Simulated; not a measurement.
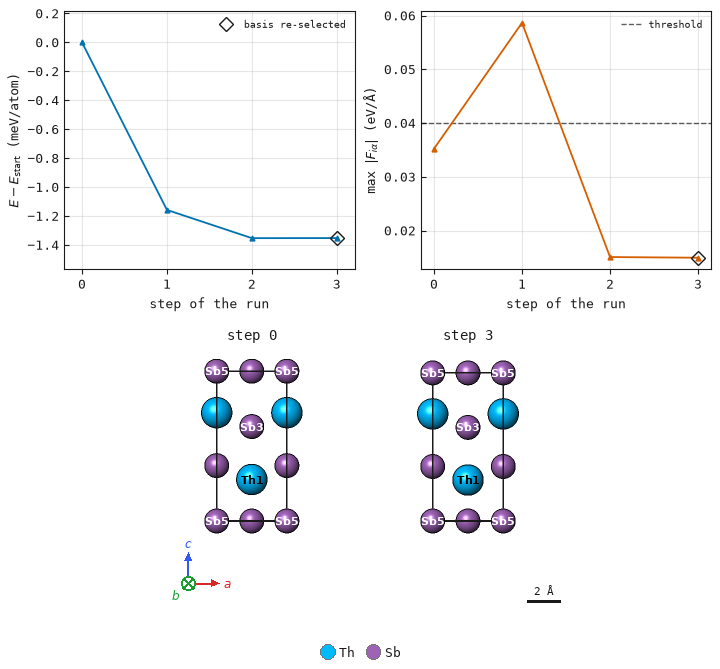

First and last geometry of a relaxation of solid ThSb2 (built on the UAs2 type) (coarse preliminary run), with the history of the run. The picture is a spheres-only view of the cell of the calculation, seen along the b axis.

Case: volume 28.784 Å^3/atom.

These are results of an electronic-structure code, DFT PBEsol, scalar-relativistic, plane waves, PAW, not measurements. Set-up: plane-wave cutoff 420 eV; k-point mesh 4 × 4 × 2; occupations gaussian; smearing width 0.05 eV; no spin polarisation; cell relaxed at fixed volume; force threshold 0.04 eV/Å; at most 40 steps.

Q: What do the curves and the structures tell?

A: It converged. The largest moves relative to the cell, 0.015 Å, are those of Sb atoms. Largest moves by element: Sb 0.015 Å, Th 0.001 Å. The drawn cell changes at constant volume: a = b 4.326 → 4.351 Å (+0.6 %), c 9.230 → 9.124 Å (−1.1 %). Among the contacts that change: Sb–Th 3.263 → 3.242 Å, Sb–Sb 3.059 → 3.076 Å, Sb–Th 3.348 → 3.333 Å, Sb–Th 3.176 → 3.187 Å. The space group stays P4/nmm (No. 129). After 2 accepted moves (3 points after the start) the energy has fallen by 1.4 meV per atom. Largest force component: 0.035 eV/Å at the start, 0.015 eV/Å at the end. The pressure goes from −0.40 to −0.56 GPa. At 1 point the geometry stayed and the basis and grid were re-selected for the new cell (energy shift of less than 0.05 meV per atom at most each time).

```csv
step,"E − E(0), meV/atom","largest force component, eV/Å","pressure, GPa",note
0,0.00,0.0352,-0.40,
1,-1.16,0.0587,-0.59,
2,-1.35,0.0151,-0.56,
3,-1.35,0.0150,-0.56,"same geometry, new basis"
```

The PBEsol fixed-volume relaxation behind this (6 atoms in its input) needed 5 s of wall time on 8 threads (processor not recorded). The command was `dft run input.yaml --threads 8 --pin off --max-ram 12288MiB --backend cpu --events-out ev --progress --plain --runs-dir out`. The program was a development build.
